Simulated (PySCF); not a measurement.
**From one method to the next for NaLi⁻**

Aim: see what other levels and later steps give for NaLi⁻.

The runs use PySCF 2.14.0; method and basis as typed in the scripts.

4 further runs of the same task are left out: 4 that didn't finish.

### 1 Where the work starts

NaLi⁻: 2 atoms, charge -1, spin multiplicity 2.

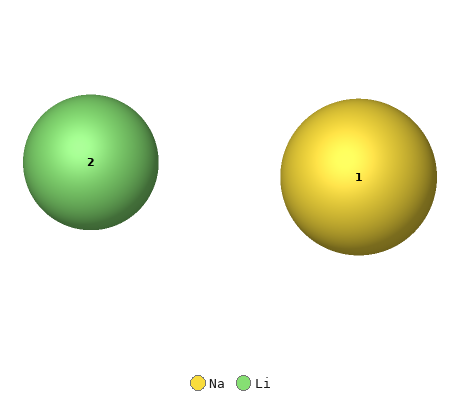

Start geometry, drawn with sodium yellow, lithium green; atoms are numbered from 1 in the order of the file.

### 2 The run that the others are compared with

input.py reads:

```python
from pyscf import gto, scf

mol = gto.M(
    atom='Na 0 0 0; Li 0 0 2.96',
    basis='pcseg-1',
    charge=-1,
    spin=1,
    verbose=4,
)
mf = scf.UHF(mol)
mf.kernel()
mf.dip_moment()
print('orbital energies (hartree):', [e[max(0, n-3):n+3].round(4) for e, n in zip(mf.mo_energy, mol.nelec)])
```

Run with:

```sh
$ OMP_NUM_THREADS=1 python input.py
```

Output:

```text
PySCF version 2.14.0

[INPUT] verbose = 4
[INPUT] num. atoms = 2
[INPUT] num. electrons = 15
[INPUT] charge = -1
[INPUT] spin (= nelec alpha-beta = 2S) = 1
[INPUT] symmetry False subgroup None
[INPUT] Mole.unit = angstrom
[INPUT] Symbol           X                Y                Z      unit          X                Y                Z       unit  Magmom
[INPUT]  1 Na     0.000000000000   0.000000000000   0.000000000000 AA    0.000000000000   0.000000000000   0.000000000000 Bohr   0.0
[INPUT]  2 Li     0.000000000000   0.000000000000   2.960000000000 AA    0.000000000000   0.000000000000   5.593589328713 Bohr   0.0

nuclear repulsion = 5.89961079741892
number of shells = 4
number of NR pGTOs = 50
number of NR cGTOs = 19
basis = pcseg-1
ecp = {}

******** <class 'pyscf.scf.uhf.UHF'> ********
method = UHF
initial guess = minao
damping factor = 0
level_shift factor = 0
DIIS = <class 'pyscf.scf.diis.CDIIS'>
diis_start_cycle = 1
diis_space = 8
diis_damp = 0
SCF conv_tol = 1e-09
SCF conv_tol_grad = None
SCF max_cycles = 50
direct_scf = True
direct_scf_tol = 1e-13
number electrons alpha = 8  beta = 7
Set gradient conv threshold to 3.16228e-05
init E= -169.193474958377
[... the frontier-level lines of each cycle are left out ...]

cycle= 1 E= -169.25138478727  delta_E= -0.0579  |g|= 0.0412  |ddm|= 1.91
cycle= 2 E= -169.259609654122  delta_E= -0.00822  |g|= 0.0201  |ddm|= 0.487
cycle= 3 E= -169.262763727481  delta_E= -0.00315  |g|= 0.0144  |ddm|= 0.165
cycle= 4 E= -169.2655733427  delta_E= -0.00281  |g|= 0.00947  |ddm|= 0.215
cycle= 5 E= -169.267183207416  delta_E= -0.00161  |g|= 0.00261  |ddm|= 0.264
cycle= 6 E= -169.267194134537  delta_E= -1.09e-05  |g|= 0.00171  |ddm|= 0.066
cycle= 7 E= -169.267235234723  delta_E= -4.11e-05  |g|= 0.000625  |ddm|= 0.0532
cycle= 8 E= -169.267239375076  delta_E= -4.14e-06  |g|= 0.000136  |ddm|= 0.0168
cycle= 9 E= -169.267239566218  delta_E= -1.91e-07  |g|= 7.37e-05  |ddm|= 0.00316
cycle= 10 E= -169.26723963528  delta_E= -6.91e-08  |g|= 2.1e-05  |ddm|= 0.00199
cycle= 11 E= -169.267239640153  delta_E= -4.87e-09  |g|= 6.62e-06  |ddm|= 0.000652
cycle= 12 E= -169.267239640699  delta_E= -5.45e-10  |g|= 5.61e-07  |ddm|= 0.000164
Extra cycle  E= -169.2672396407  delta_E= -1.79e-12  |g|= 3.49e-07  |ddm|= 1.23e-05
converged SCF energy = -169.2672396407  <S^2> = 1.0908624  2S+1 = 2.3159123

WARN: System has nonzero charge -1; the dipole moment is origin-dependent.
Location of origin: [0. 0. 0.]

Dipole moment(X, Y, Z, Debye):  0.00000, -0.00000, -7.56834
orbital energies (hartree): [array([-1.3681, -0.0499, -0.0168,  0.1859,  0.1859,  0.2008]), array([-1.3682, -1.3682, -0.0607,  0.1556,  0.1936,  0.1936])]
```

Run time: 0.8 s. Hardware: 1 thread of Arm Neoverse V1, shared host; peak memory 0.11 GiB.

It gives: E(SCF) = -169.267240 Eh, 12 cycles, ⟨S²⟩ = 1.091.

⟨S²⟩ = 1.09 against 0.75 for a pure state: the determinant is spin-contaminated. The bond length is a typed value, not an optimised one. The dipole of an ion depends on the origin.

(Part 1 of 3 ends here.)
